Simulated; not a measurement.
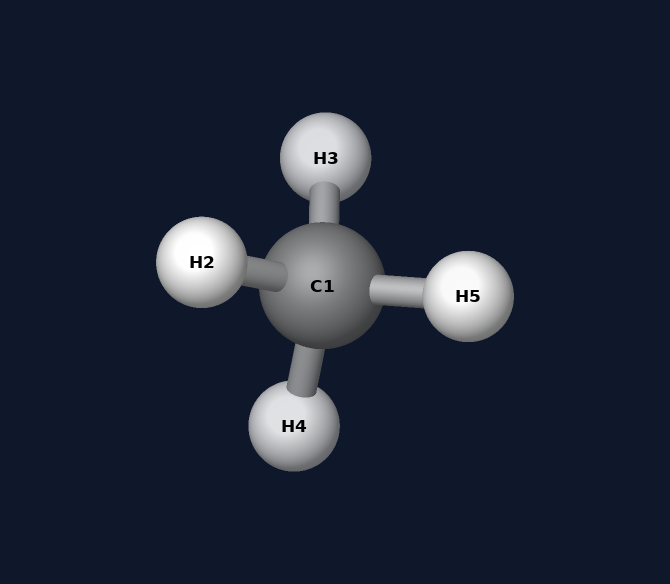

Atoms carry their numbers in the input. The geometry was computed by an optimisation with PBE0-D4/def2-TZVP.

List the bonds and their lengths.

| bond | length (Å) |
| --- | --- |
| C1–H2 | 1.090 |
| C1–H3 | 1.090 |
| C1–H4 | 1.090 |
| C1–H5 | 1.090 |

The PBE0-D4/def2-TZVP relaxation behind this (5 atoms in its input) took 0.5 s of wall time on 8 threads of Arm Neoverse V2. The host was shared with other jobs. The program was a development build.
